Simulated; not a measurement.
**CH$_{6}$O$_{2}$Sn: density, localisation and related maps**

```xyz
10

C    -1.2211   -1.1128   -0.8330
O     1.7499    0.7512   -0.7490
O     0.1549   -1.1534   -1.1404
Sn    1.9017   -0.9595    0.4459
H    -1.5226   -2.1025   -0.4634
H    -1.4479   -0.3658   -0.0527
H    -1.8122   -0.8886   -1.7361
H     1.3670    1.5008   -0.2783
H     0.6751   -0.3453    1.6252
H     0.5095   -0.2406   -1.3531
```

Geometry: PBE0-D3(BJ)/def2-SVP; core potentials replace the inner electrons of Sn.

Level of theory: isolated molecule in a Gaussian basis; Kohn-Sham density functional theory, functional PBE0.

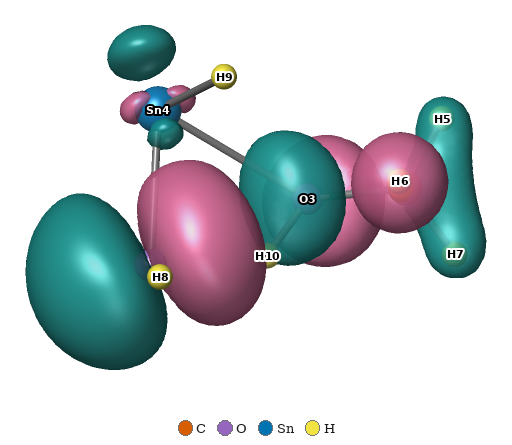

Figure 1. The HOMO−1 at ±0.08 Å⁻³ᐟ² (teal and pink are the two phases), seen at a tilt.

**What is the character of this orbital?**

Its weight (Hirshfeld) is mainly on O2 (about 65 %) and O3 (about 15 %). Its energy is −8.29 eV.

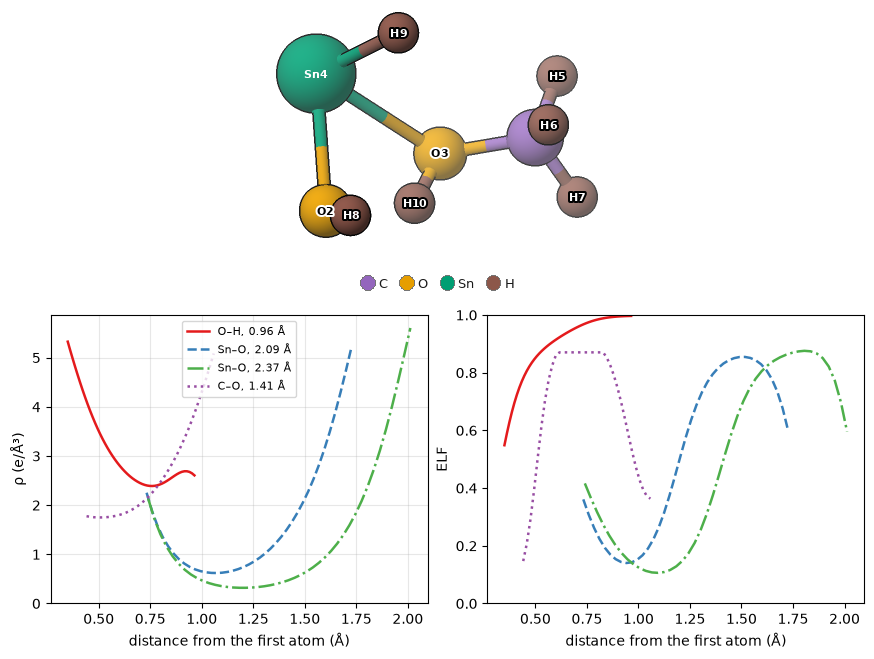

Figure 2. Electron density and ELF along straight lines between neighbouring atoms. The curves leave out the atomic cores. The structure is drawn too.

**What can be read from the curves?**

O–H (0.96 Å): the density is about 3.7 e/Å³ at the midpoint; the ELF climbs to about 1 towards the hydrogen, as it does in any bond to H; a covalent bond by its length.
Sn–O (2.09 Å): ρ is about 0.62 e/Å³ halfway; the ELF peaks at about 0.85 in the valence shell of O, 0.6 Å from its nucleus, and drops to about 0.15 between the two atoms.
Sn–O (2.37 Å): ρ is about 0.32 e/Å³ halfway; the ELF is about 0.15 at the midpoint.
C–O (1.41 Å): the density is about 2 e/Å³ at the midpoint, with its minimum of 1.8 e/Å³ about 0.5 Å from C; the ELF peaks at about 0.85 between the atoms: a shared but strongly polarised pair.

Cost: the run behind this (10 atoms in its input) took 6 s of wall time on 2 threads of Arm Neoverse V2. The command was `dft run input.yaml --threads 2 --pin off --max-ram 4350MiB --events-out events.jsonl --progress --plain --runs-dir runs`. The host was shared, and the program was a development build.
